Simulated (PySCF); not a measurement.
# Frequency calculation of TaHF

System: TaHF, multiplicity 4.
Method: UKS-based PBE0, Ta def2-TZVP with ECP60, H def2-TZVP, F def2-TZVP; non-relativistic Hamiltonian with a scalar-relativistic core potential; density fitting (PySCF 2.14.0).

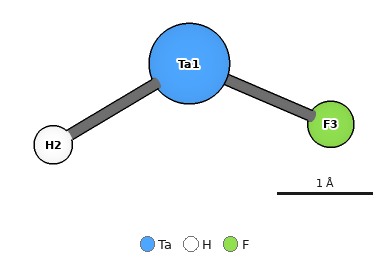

*The input geometry (ball-and-stick view, seen at a tilt; atoms are numbered from 1 in the order of the input). Sticks mark near contacts.*

Bond lengths as drawn: F–Ta 1.86 Å and H–Ta 1.81 Å.

The input:
```python
from pyscf import gto, scf, dft
mol = gto.M(atom='''
Ta     0.052468    -0.044759    -0.154563
H     -0.556949     0.475119    -1.774091
F     -0.484697     0.413483     1.567560''',
    basis={'Ta': 'def2-TZVP', 'H': 'def2-TZVP', 'F': 'def2-TZVP'},
    ecp={'Ta': 'def2-TZVP'},
    charge=0, spin=3)
mf = dft.UKS(mol, xc='PBE0')
mf.grids.atom_grid = (75, 302)
aux = {'Ta': 'def2-universal-JKFIT', 'H': 'def2-universal-JKFIT', 'F': 'def2-universal-JKFIT'}
mf = mf.density_fit(auxbasis=aux)
mf.conv_tol = 1e-09
mf.diis_space = 10
mf.max_cycle = 60
mf.verbose = 4
mf.kernel()
```

The script is an equivalent of the set-up of the self-consistent field. The run itself was carried out by a driver, which started from the orbitals of the step before it where there was one and computed the further properties.

Machine: 2 threads of Arm Neoverse V1, 24 GiB of memory available, shared host.

Launch command:
```bash
OMP_NUM_THREADS=2 python axn.py task.json out
```

What the program printed:
```
init E= -157.33757856897
  alpha nocc = 13  HOMO = -0.202075943366952  LUMO = -0.0236243417836846
  beta  nocc = 10  HOMO = -0.310492607579043  LUMO = -0.0778779013348441
  HOMO = -0.202075943367  LUMO = -0.0778779013348  gap/eV = 3.37960
cycle= 1 E= -157.337578569013  delta_E= -4.29e-11  |g|= 2.95e-06  |ddm|= 1.17e-05
  alpha nocc = 13  HOMO = -0.202076005986719  LUMO = -0.0236243072873749
  beta  nocc = 10  HOMO = -0.310492115876478  LUMO = -0.0778780091643796
  HOMO = -0.202076005987  LUMO = -0.0778780091644  gap/eV = 3.37960
Extra cycle  E= -157.337578569042  delta_E= -2.94e-11  |g|= 3.69e-06  |ddm|= 9.83e-06
converged SCF energy = -157.337578569042  <S^2> = 3.7584631  2S+1 = 4.0042293
```

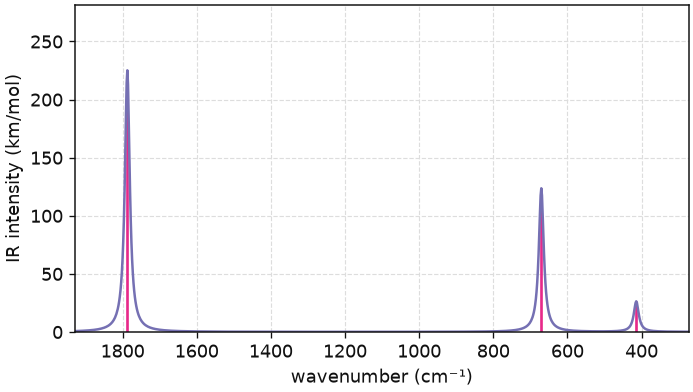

*Harmonic infrared spectrum, unscaled: sticks (degenerate modes added up, dark ones marked on the axis) with a Lorentzian envelope of 16 cm⁻¹ full width, scaled to the tallest stick.*

3 modes from 414 to 1787 cm⁻¹, none imaginary. The strongest line is at 1787 cm⁻¹ (225 km/mol). All modes, in cm⁻¹ (km/mol): 414 (26), 671 (124), 1787 (225).

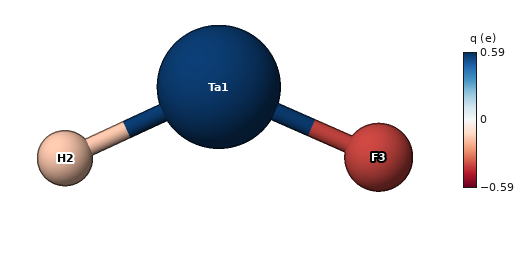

*Mulliken charges, as the colour of each atom (ball-and-stick view, seen on its broad side; atoms are numbered from 1 in the order of the input).*

By element: Ta +0.56, H −0.16 and F −0.39 e.

Results in brief:

| quantity | value |
| --- | --- |
| outcome | converged |
| total energy | −157.337579 hartree |
| ⟨S²⟩ | 3.758 |
| zero-point energy | 0.006543 hartree |
| dipole moment | 1.58 D |
| wavenumbers, lowest and highest | 414 and 1787 cm⁻¹ |
| wall time | 38 s (CPU time 70 s) |
| peak memory | 0.72 GiB |
